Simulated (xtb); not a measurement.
## GeNH3ClOF: frequency calculation (part 1 of 2)

- system: GeNH3ClOF
- method: GFN2-xTB (xtb 6.7.1 later snapshot)

The geometry was optimised with GFN2-xTB.

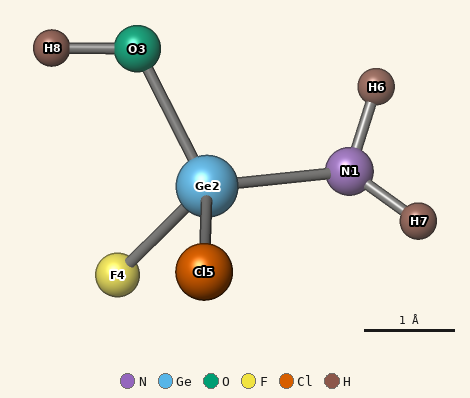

The structure (ball-and-stick view, seen at a tilt; atoms are numbered from 1 in the order of the input). Sticks mark near contacts. Bond lengths as drawn: Cl–Ge 2.09 Å, F–Ge 1.75 Å, Ge–N 1.79 Å, Ge–O 1.72 Å, H–N 1.01 Å and H–O 0.96 Å.

### Key numbers

- outcome: converged
- electrons treated: 32
- total energy: −19.848370 hartree
- dispersion energy: −0.004984 hartree
- basis functions: 35
- HOMO: −11.65 eV
- LUMO: −5.62 eV
- zero-point energy: 0.039355 hartree
- dipole moment: 2.49 D
- wavenumbers, lowest and highest: 79 and 3620 cm⁻¹
- hardware: 1 thread of Arm Neoverse V1, 24 GiB of memory available, shared host
- peak memory: 0.073 GiB

### Notes

Settings chosen away from the usual ones: method = gfn2-xtb; task = frequencies; x = {"hess_step": 0.01}; geo = {"prev": "A"}.

### Input file (mol.coord)
```
$coord
     -1.926443503227      1.762094022169      0.829967713936  n
      0.311615837951     -0.276504726555     -0.676238493697  ge
      1.801135763903     -2.061502229354      1.599690959018  o
     -1.425401518544     -2.468284674941     -2.448650420506  f
      2.820907569796      1.379613454544     -3.242165317498  cl
     -1.820146408717      1.841197957745      2.732562873470  h
     -2.195521606113      3.503816796714      0.102933382008  h
      2.433853864951     -3.680411703060      1.101880406008  h
$end
```

### File input.inp
```
$hess
   step=0.01
$end
```

Launched with:
```bash
xtb mol.coord --hess -I input.inp --gfn 2 | tee out.txt
```

### What the program printed
```
* xtb version 6.7.1
   ID    Z sym.   atoms
    1    7 n      1
    2   32 ge     2
    3    8 o      3
    4    9 f      4
    5   17 cl     5
    6    1 h      6-8

           -------------------------------------------------
          |                Calculation Setup                |
           -------------------------------------------------

          program call               : xtb mol.coord --hess -I input.inp --gfn 2
          coordinate file            : mol.coord
          omp threads                :                     1

           -------------------------------------------------
          |                 G F N 2 - x T B                 |
           -------------------------------------------------

      * Hamiltonian:
        H0-scaling (s, p, d)           1.850000    2.230000    2.230000
        zeta-weighting                 0.500000
      * Dispersion:
        s8                             2.700000
        a1                             0.520000
        a2                             5.000000
        s9                             5.000000
      * Repulsion:
        kExp                           1.500000    1.000000
        rExp                           1.000000
      * Coulomb:
        alpha                          2.000000
        third order                    shell-resolved
        anisotropic                    true
        a3                             3.000000
        a5                             4.000000
        cn-shift                       1.200000
        cn-exp                         4.000000
        max-rad                        5.000000

          ...................................................
          :                      SETUP                      :
          :.................................................:
          :  # basis functions                  35          :
          :  # atomic orbitals                  33          :
          :  # shells                           15          :
          :  # electrons                        32          :
          :  max. iterations                   250          :
          :  Hamiltonian                  GFN2-xTB          :
          :  restarted?                      false          :
          :  GBSA solvation                  false          :
          :  PC potential                    false          :
          :  electronic temp.          300.0000000     K    :
          :  accuracy                    1.0000000          :
          :  -> integral cutoff          0.2500000E+02      :
          :  -> integral neglect         0.1000000E-07      :
          :  -> SCF convergence          0.1000000E-05 Eh   :
          :  -> wf. convergence          0.1000000E-03 e    :
          :  Broyden damping             0.4000000          :
          :  net charge                          0          :
          :  unpaired electrons                  0          :
          ...................................................

 iter      E             dE          RMSdq      gap      omega  full diag
   1    -18.7419436 -0.187419E+02  0.106E+01    4.63       0.0  T
   2    -18.4510021  0.290941E+00  0.110E+01    9.68       1.0  T
   3    -19.9198355 -0.146883E+01  0.340E+00    6.49       1.0  T
   4    -19.9111826  0.865292E-02  0.195E+00    6.30       1.0  T
   5    -19.9182032 -0.702066E-02  0.705E-01    5.88       1.0  T
   6    -19.9240104 -0.580716E-02  0.101E-01    6.03       1.0  T
   7    -19.9240135 -0.310899E-05  0.424E-02    6.04       1.0  T
   8    -19.9240146 -0.110055E-05  0.242E-02    6.03       1.5  T
   9    -19.9240162 -0.158106E-05  0.190E-02    6.03       1.9  T
  10    -19.9240167 -0.508319E-06  0.998E-03    6.03       3.5  T
  11    -19.9240172 -0.497761E-06  0.207E-03    6.03      17.1  T
  12    -19.9240172 -0.218477E-08  0.104E-03    6.03      33.8  T
  13    -19.9240172 -0.109735E-08  0.506E-04    6.03      69.8  T
  14    -19.9240172 -0.481897E-09  0.322E-04    6.03     109.7  T

   *** convergence criteria satisfied after 14 iterations ***

         #    Occupation            Energy/Eh            Energy/eV
      -------------------------------------------------------------
         1        2.0000           -1.0637188             -28.9453
       ...           ...                  ...                  ...
        10        2.0000           -0.5004287             -13.6174
        11        2.0000           -0.4876021             -13.2683
        12        2.0000           -0.4803313             -13.0705
        13        2.0000           -0.4732318             -12.8773
        14        2.0000           -0.4545235             -12.3682
        15        2.0000           -0.4515750             -12.2880
        16        2.0000           -0.4281322             -11.6501 (HOMO)
        17                         -0.2065615              -5.6208 (LUMO)
        18                         -0.0756218              -2.0578
        19                         -0.0457174              -1.2440
        20                         -0.0351859              -0.9575
        21                          0.0037923               0.1032
       ...                                ...                  ...
        33                          1.1035863              30.0301
      -------------------------------------------------------------
                  HL-Gap            0.2215707 Eh            6.0292 eV
             Fermi-level           -0.3173468 Eh           -8.6354 eV

 SCC (total)                   0 d,  0 h,  0 min,  0.006 sec
 SCC setup                      ...        0 min,  0.000 sec (  1.077%)
 Dispersion                     ...        0 min,  0.000 sec (  0.566%)
 classical contributions        ...        0 min,  0.000 sec (  0.114%)
 integral evaluation            ...        0 min,  0.001 sec ( 12.299%)
 iterations                     ...        0 min,  0.004 sec ( 63.578%)
 molecular gradient             ...        0 min,  0.001 sec ( 21.129%)
 printout                       ...        0 min,  0.000 sec (  1.022%)

         :::::::::::::::::::::::::::::::::::::::::::::::::::::
         ::                     SUMMARY                     ::
         :::::::::::::::::::::::::::::::::::::::::::::::::::::
         :: total energy             -19.848369664877 Eh    ::
         :: gradient norm              0.000045437834 Eh/a0 ::
         :: HOMO-LUMO gap              6.029246457183 eV    ::
         ::.................................................::
         :: SCC energy               -19.924012443250 Eh    ::
         :: -> isotropic ES            0.035899976215 Eh    ::
         :: -> anisotropic ES         -0.001642180905 Eh    ::
         :: -> anisotropic XC          0.001166723912 Eh    ::
         :: -> dispersion             -0.004984205352 Eh    ::
         :: repulsion energy           0.075642778373 Eh    ::
         :: add. restraining           0.000000000000 Eh    ::
         :: total charge              -0.000000000000 e     ::
         :::::::::::::::::::::::::::::::::::::::::::::::::::::

           -------------------------------------------------
          |                Numerical Hessian                |
           -------------------------------------------------
step length          :   0.01000
SCC accuracy         :   0.30000
Hessian scale factor :   1.00000
frozen atoms in %    :   0.00000    0
RMS gradient         :   0.00005
estimated CPU  time      0.00 min

writing file <hessian>, containing the non-mass-weighted Hessian matrix in atomic units (Eₕ/Bohr²).

 projected vibrational frequencies (cm⁻¹)
eigval :       -0.00    -0.00    -0.00     0.00     0.00     0.00
eigval :       78.78   129.34   149.49   179.14   191.38   210.25
eigval :      238.57   362.08   445.58   483.11   585.65   672.93
eigval :      761.23   819.09  1443.94  3434.94  3469.50  3619.68
           -------------------------------------------------
          |                Property Printout                |
           -------------------------------------------------

    * Orbital Energies and Occupations

         #    Occupation            Energy/Eh            Energy/eV
      -------------------------------------------------------------
         1        2.0000           -1.0637202             -28.9453
       ...           ...                  ...                  ...
         4        2.0000           -0.6652541             -18.1025
         5        2.0000           -0.6164137             -16.7735
         6        2.0000           -0.5730924             -15.5946
         7        2.0000           -0.5449841             -14.8298
         8        2.0000           -0.5228255             -14.2268
         9        2.0000           -0.5122332             -13.9386
        10        2.0000           -0.5004310             -13.6174
        11        2.0000           -0.4876045             -13.2684
        12        2.0000           -0.4803337             -13.0705
        13        2.0000           -0.4732338             -12.8773
        14        2.0000           -0.4545254             -12.3683
        15        2.0000           -0.4515768             -12.2880
        16        2.0000           -0.4281329             -11.6501 (HOMO)
        17                         -0.2065656              -5.6209 (LUMO)
        18                         -0.0756248              -2.0579
        19                         -0.0457205              -1.2441
        20                         -0.0351880              -0.9575
        21                          0.0037905               0.1031
        22                          0.0039794               0.1083
        23                          0.0200255               0.5449
        24                          0.0305757               0.8320
        25                          0.0565171               1.5379
        26                          0.0811659               2.2086
        27                          0.1163199               3.1652
       ...                                ...                  ...
        33                          1.1035832              30.0300
      -------------------------------------------------------------
                  HL-Gap            0.2215673 Eh            6.0292 eV
             Fermi-level           -0.3173493 Eh           -8.6355 eV
```

Time and hardware: the xtb run behind this (8 atoms in its input) took 0.22 s of wall time on one thread of Arm Neoverse V1. The machine was shared with other jobs, which can slow a run.
